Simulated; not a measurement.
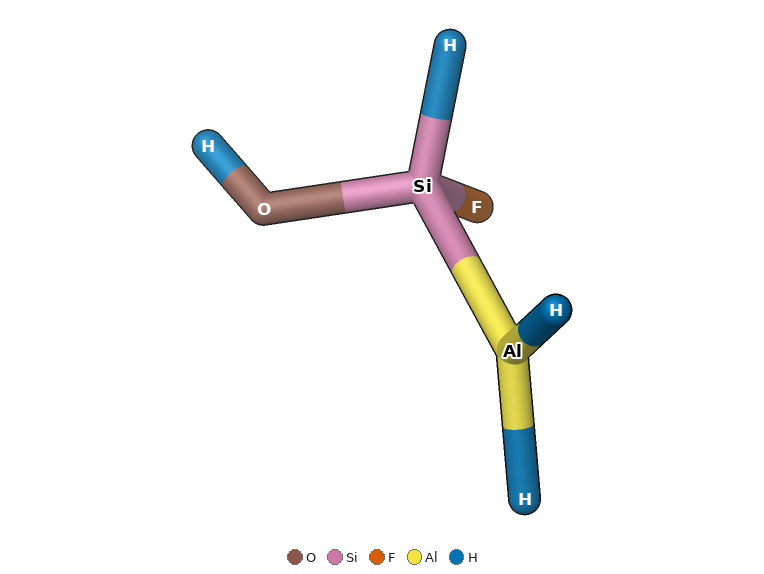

The picture shows the input geometry.

Input:

```yaml
crystal:
  periodic: [false, false, false]
  atoms:
    - {symbol: O, position_ang: [0.519572, 1.481222, -0.837371]}
    - {symbol: Si, position_ang: [0.300761, 0.530739, 0.488210]}
    - {symbol: F, position_ang: [1.721685, 0.237866, 1.187411]}
    - {symbol: Al, position_ang: [-0.699596, -1.555882, -0.378170]}
    - {symbol: H, position_ang: [0.760259, 2.401056, -0.709345]}
    - {symbol: H, position_ang: [-0.453610, 1.298143, 1.523812]}
    - {symbol: H, position_ang: [0.202012, -2.634355, -1.114906]}
    - {symbol: H, position_ang: [-2.258785, -1.815890, -0.215442]}
basis:
  gaussian: {orbitals: "6-31G*"}
hamiltonian: {xc: {name: revPBE}}
md: {timestep: 1 fs, n_steps: 30, ensemble: nve, temperature: 500, initial_velocities: maxwell_boltzmann, seed: 898}
```

It was started with:

```sh
dft run in.yaml --threads 2 --pin off --events-out ev --progress --plain --max-ram 4352MiB
```

Output (its end):

```
mean field -19299.47872169 eV, -709.2427613657 hartree, gradient 2.6e-5 eV, S^2 0.000000; 1 other end points of the search recorded, 0 dependent functions left out
the calculation of the forces begins
reference -19299.47878286 eV, -709.2427636134 hartree; 24, 24 occupied and 52, 52 virtual orbitals, 853 factors
md step    30: t =    30.00 fs  T =   388.5 K  F+E_penalty+E_count = -19299.47872169 eV  E_kin = 0.301284 eV  conserved = -19299.17743787 eV  (26 SCF iters)
Total energy: -19299.47878286 eV, -709.2427636134 hartree
Atom 0 at     0.454138     1.514055    -0.866302 Å, force     0.345150     0.901644    -0.814258 eV/Å
Atom 1 at     0.351724     0.520811     0.443101 Å, force    -1.460258    -0.351156     0.851324 eV/Å
Atom 2 at     1.703341     0.193153     1.250318 Å, force     1.214226    -0.041892     0.263752 eV/Å
Atom 3 at    -0.687889    -1.529401    -0.364363 Å, force     0.111161    -1.062987    -0.389660 eV/Å
Atom 4 at     0.512527     2.481393    -0.704206 Å, force     0.029736    -0.254945     0.013647 eV/Å
Atom 5 at    -0.489581     1.190568     1.519762 Å, force     0.003623     0.081010    -0.152893 eV/Å
Atom 6 at     0.174965    -2.834177    -1.024241 Å, force    -0.470165     0.707822     0.307331 eV/Å
Atom 7 at    -2.297018    -1.699423    -0.146380 Å, force     0.226527     0.020503    -0.079242 eV/Å
Dipole moment:    -0.109701     0.375780    -0.035524 e Å
```

The run converged.

Time and hardware: the run behind this (8 atoms in its input) took 32 s (wall time) on 2 threads of Arm Neoverse V2. The host was shared with other jobs. The program was a development build.
